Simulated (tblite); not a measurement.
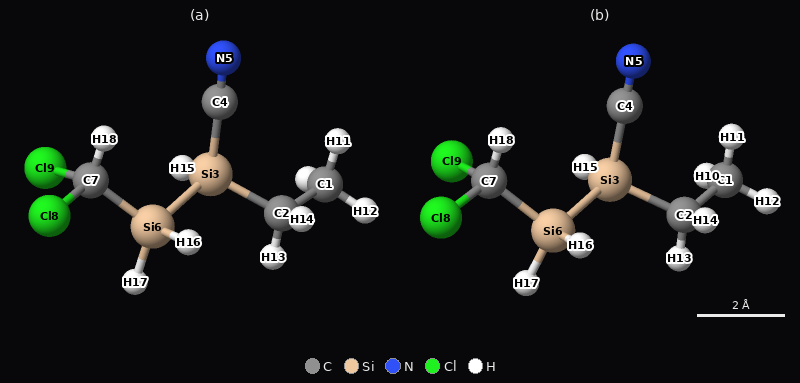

The structure of C4H9Cl2NSi2 before (left) and after (right) a relaxation, at one scale.

A ball-and-stick model, seen at a tilt.

The calculation used tblite 0.8.0, GFN2-xTB geometry optimisation, gas phase. 

### Describe what moved and what it gained.

The energy falls by 24.3 kJ/mol in 87 geometry steps. N5 moves most after the best rigid fit: 0.33 Å. Largest moves by element: N 0.33 Å, H 0.28 Å, Cl 0.23 Å, C 0.22 Å, Si 0.13 Å. Among the contacts that change: Si6–C7 1.843 → 1.928 Å, Si6–H17 1.491 → 1.464 Å, C2–Si3 1.885 → 1.909 Å, Si3–Si6 2.305 → 2.327 Å. Bond angles that change, for instance: Si3–Si6–H16 107.5° → 117.0°, C7–Si6–H17 113.2° → 104.8°, C4–Si3–H15 111.5° → 103.1°.

The GFN2-xTB geometry optimisation behind this (18 atoms in its input) needed 0.76 s (wall time) on one thread of AMD EPYC 9R45, with a peak memory of 0.18 GiB. The host was shared, so the time is rough.
